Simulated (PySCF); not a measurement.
```yaml
atoms:
  - { symbol: C, position_ang: [-0.3536, 0.0928, -0.1043] }
  - { symbol: O, position_ang: [0.9797, -0.2257, 0.2311] }
  - { symbol: H, position_ang: [-0.4854, 1.1636, -0.3003] }
  - { symbol: H, position_ang: [-0.7085, -0.4735, -0.9732] }
  - { symbol: H, position_ang: [-0.9705, -0.1764, 0.7536] }
  - { symbol: H, position_ang: [1.5497, -0.0022, -0.5077] }
  - { symbol: P, position_ang: [0.4092, -2.7190, 3.0850] }
  - { symbol: H, position_ang: [0.0018, -1.7437, 4.0327] }
  - { symbol: H, position_ang: [0.8916, -1.7532, 2.1647] }
  - { symbol: H, position_ang: [-0.8734, -2.7779, 2.4782] }
```

Geometry: PBE0-D3(BJ)/def2-TZVPD.

All numbers below come from wB97M-D3(BJ)/def2-TZVPD, SCF density, gas phase in PySCF.

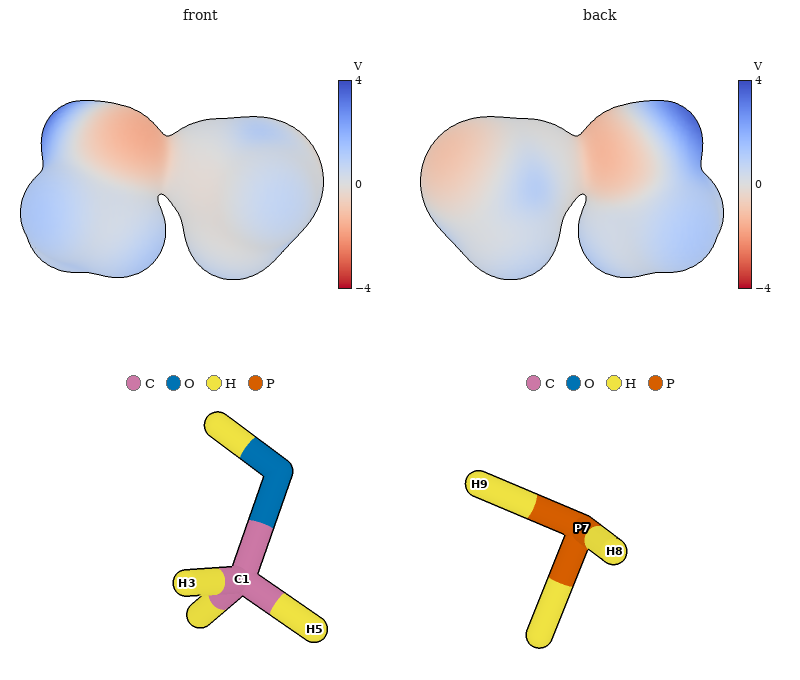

CH4O···PH3 (SMILES CO.P). The molecular electrostatic potential painted on the density surface at 0.004 e/bohr³, seen from the front and from behind; red is negative and blue positive. The bare structure is drawn below in the same view.

### Where is the surface potential most negative and most positive?

The most negative region (about −1.5 V) lies over O2, the most positive (about +3.2 V) over H6. O2 is a likely acceptor of a hydrogen bond.

Cost: a run of the PySCF calculation behind this (10 atoms in its input) took 37 s of wall time on one thread of Arm Neoverse V2, with a peak memory of 0.94 GiB. The host was shared with other jobs, which can slow a run.
